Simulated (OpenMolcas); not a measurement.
# CF (SMILES [C]F) at ROCCSD(T)/ANO-R1 (sfX2C)

What is the vertical doublet–quartet gap of CF at ROCCSD(T)/ANO-R1 (sfX2C)? 

Program for the calculation: OpenMolcas 26.06.

2 further runs of the same task are left out: 1 for a known fault of the program, 1 that didn't finish.

## (1) Starting point

The species is CF (2 atoms), meant as a doublet with charge 0. As SMILES, `[C]F`. The shape is that of a GFN2-xTB optimisation.

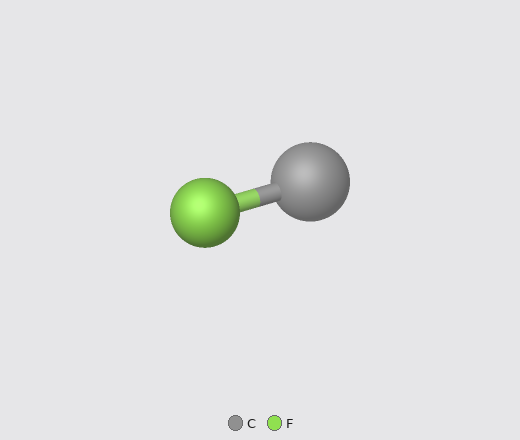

The structure, seen from a chosen angle (carbon grey, fluorine green).

## (2) A single-point energy at ROCCSD(T)/ANO-R1 (sfX2C)

job.inp reads:

```
>>> EXPORT MOLCAS_PRINT=2

&GATEWAY
 COORD
 2
 bohr
 C      0.00000000     0.00000000     0.00000000
 F      0.00000000     0.00000000     2.40826697
 BASIS=ANO-R1
 GROUP=NoSym

&SEWARD

&SCF
 UHF
 SPIN=2
 PRORBITALS=0

&RASSCF
 FILEORB=$Project.UnaOrb
 SPIN=2
 NACTEL=1 0 0
 INACTIVE=7
 RAS2=1
 OUTORBITALS=Canonical
 ORBLISTING=Nothing

&MOTRA
 JOBIPH
 FROZEN=2

&CCSDT
 CCT
 TRIPLES=3
 ITERATIONS=50
 EXTRAPOLATION=5 4
```

Launch:

```console
$ export MOLCAS_MEM=1860
$ pymolcas job.inp > job.log
```

The program printed:

```text
--- Start Module: gateway ---
[...]
--- Stop Module: gateway /rc=_RC_ALL_IS_WELL_ ---
[...]
      Basis functions           28
[...]
       Convergence after  12 Iterations
[...]
::    Total SCF energy                               -137.3226847326
[...]
      Total spin, S                                     0.5056202538
[...]
      Number of active orbitals                  1
[...]
      Spin quantum number                      0.5
[...]
      Active orbitals                            1
[...]
      Number of CSFs                             1
[...]
      Number of root(s) required                 1
[...]
      Convergence after  7 iterations
[...]
      printout of CI-coefficients larger than  0.05 for root  1
      energy=    -137.317490
      conf/sym  1     Coeff  Weight
             1  u   1.00000 1.00000
      Natural orbitals and occupation numbers for root  1
      sym 1:   1.000000
      ************************************************************************************************************************
      *                                                    Final results                                                     *
[...]
::    RASSCF root number  1 Total energy:   -137.31748988
[...]
      Total electronic charge=   15.000000
      Total            charge=   -0.000000
[...]
      Dipole Moment (debye):
      Origin of the operator (angstrom)=    0.0000    0.0000    0.7811
                   X=  1.4192E-11               Y= -1.0659E-11               Z=  3.3239E-01           Total=  3.3239E-01
      Quadrupole Moment (debye*angstrom):
[...]
--- Start Module: motra ---
[...]
      *** WARNING: Default frozen orbitals is overwritten by user input.
      *** Default values:   2
[...]
--- Stop Module: motra /rc=_RC_ALL_IS_WELL_ ---
--- Start Module: ccsdt ---
[...]
      Convergence after                    14  Iterations
      Total energy (diff) :    -137.61822673      -0.00000005
[...]
 METHOD                       : CCSD+T(CCSD)+<T3(1)WT1>+<T3(1)UT2> = CCSD(T)
[...]
       CCSD     =      -137.6182267313665
[...]
--- Stop Module: ccsdt /rc=_RC_ALL_IS_WELL_ ---
[...]
```

Run time: 2.9 s. Hardware: 1 thread of Arm Neoverse V2, shared host; peak memory 0.37 GiB.

## (3) The quartet

job.input reads:

```
* CF CCSD(T)
>>> EXPORT MOLCAS_PRINT=2
&GATEWAY
COORD
2
bohr
C      0.00000000     0.00000000     0.00000000
F      0.00000000     0.00000000     2.40826697
BASIS
ANO-R1
GROUP
NoSym
&SEWARD
&SCF
UHF
SPIN
4
PRORBITALS
0
&RASSCF
FILEORB
$Project.UnaOrb
SPIN
4
NACTEL
3 0 0
INACTIVE
6
RAS2
3
OUTORBITALS
Canonical
ORBLISTING
Nothing
&MOTRA
JOBIPH
FROZEN
2
&CCSDT
CCT
TRIPLES
3
ITERATIONS
50
EXTRAPOLATION
5 4
```

Launch:

```console
$ export MOLCAS_MEM=1860
$ pymolcas job.input > job.log
```

The program printed:

```text
--- Start Module: gateway ---
[...]
--- Stop Module: gateway /rc=_RC_ALL_IS_WELL_ ---
[...]
      Basis functions           28
[...]
       Convergence after  15 Iterations
[...]
::    Total SCF energy                               -137.2396009768
[...]
      Total spin, S                                     1.5014222203
[...]
      Number of active orbitals                  3
[...]
      Spin quantum number                      1.5
[...]
      Active orbitals                            3
[...]
      Number of CSFs                             1
[...]
      Number of root(s) required                 1
[...]
      Convergence after  7 iterations
[...]
      printout of CI-coefficients larger than  0.05 for root  1
      energy=    -137.236578
      conf/sym  111     Coeff  Weight
             1  uuu   1.00000 1.00000
      Natural orbitals and occupation numbers for root  1
      sym 1:   1.000000   1.000000   1.000000
      ************************************************************************************************************************
      *                                                    Final results                                                     *
[...]
::    RASSCF root number  1 Total energy:   -137.23657751
[...]
      Total electronic charge=   15.000000
      Total            charge=   -0.000000
[...]
      Dipole Moment (debye):
      Origin of the operator (angstrom)=    0.0000    0.0000    0.7811
                   X=  2.6838E-13               Y=  8.2931E-14               Z= -1.0391E+00           Total=  1.0391E+00
      Quadrupole Moment (debye*angstrom):
[...]
--- Start Module: motra ---
[...]
      *** WARNING: Default frozen orbitals is overwritten by user input.
      *** Default values:   2
[...]
--- Stop Module: motra /rc=_RC_ALL_IS_WELL_ ---
--- Start Module: ccsdt ---
[...]
      Convergence after                    15  Iterations
      Total energy (diff) :    -137.49230014       0.00000007
[...]
 METHOD                       : CCSD+T(CCSD)+<T3(1)WT1>+<T3(1)UT2> = CCSD(T)
[...]
       CCSD     =      -137.4923001398193
[...]
--- Stop Module: ccsdt /rc=_RC_ALL_IS_WELL_ ---
[...]
```

Run time: 3 s. Hardware: 1 thread of Arm Neoverse V2, shared host; peak memory 0.37 GiB.

## (4) What came out

At ROCCSD(T)/ANO-R1 (sfX2C), 2 core orbitals frozen:

```
                                        quantity          value
                           doublet: total energy  -137.62611 Eh
                         doublet: (T) correction      -7.88 mEh
                           quartet: total energy  -137.49705 Eh
                         quartet: (T) correction      -4.75 mEh
vertical energy of the quartet above the doublet       3.512 eV
```

At this shape the quartet lies 3.51 eV (339 kJ/mol) above the doublet.
